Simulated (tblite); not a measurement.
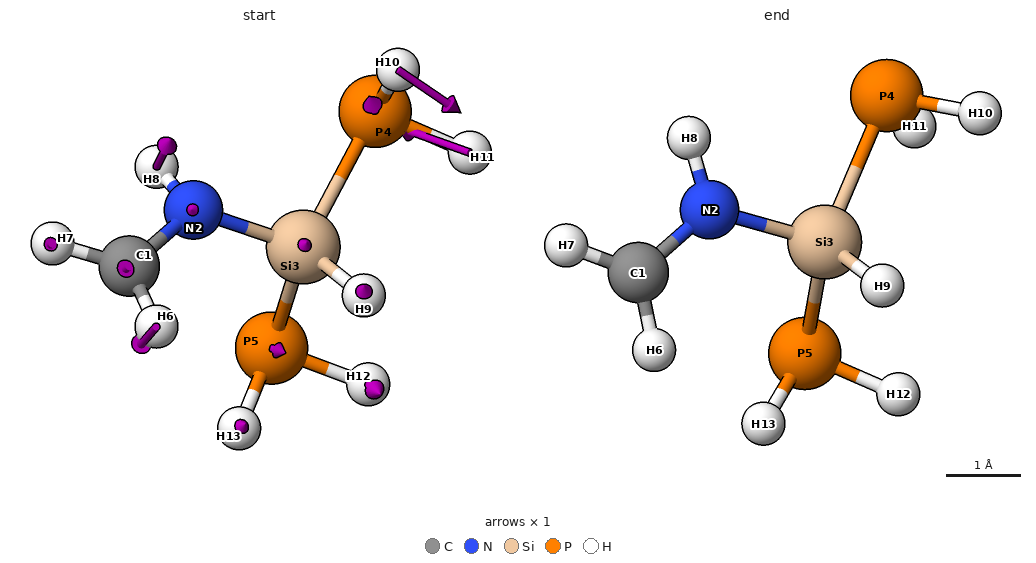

The structure of CH$_{8}$NP$_{2}$Si (multiplicity 2) before (left) and after (right) a relaxation, at one scale. The purple arrows give the displacements, at their true length.

The picture is a ball-and-stick view, seen at a tilt.

All numbers below come from tblite 0.8.0, GFN2-xTB geometry optimisation, gas phase. 

**Describe what moved and what it gained.**

The largest move after the best rigid fit is that of H11, 1.29 Å. By element the largest moves are H 1.29 Å, P 0.40 Å, C 0.34 Å, Si 0.21 Å, N 0.16 Å. Near-neighbour distances that change, for instance: C1–N2 1.472 → 1.362 Å, Si3–P5 2.186 → 2.272 Å, P4–H10 1.424 → 1.380 Å, N2–Si3 1.699 → 1.733 Å. Among the angles between lasting bonds that change: Si3–N2–H8 111.0° → 119.0°, P4–Si3–P5 110.2° → 115.0°, N2–C1–H6 122.4° → 118.2°. Among other motions, groups turn about Si3–P4 by about 65°. The energy falls by 0.508 eV in 124 geometry steps.

Timing: the GFN2-xTB geometry optimisation behind this (13 atoms in its input) took 1.5 s of wall time on one thread of Intel Xeon at 2.7 GHz, with a peak memory of 0.18 GiB. The host was shared, so the time is rough.
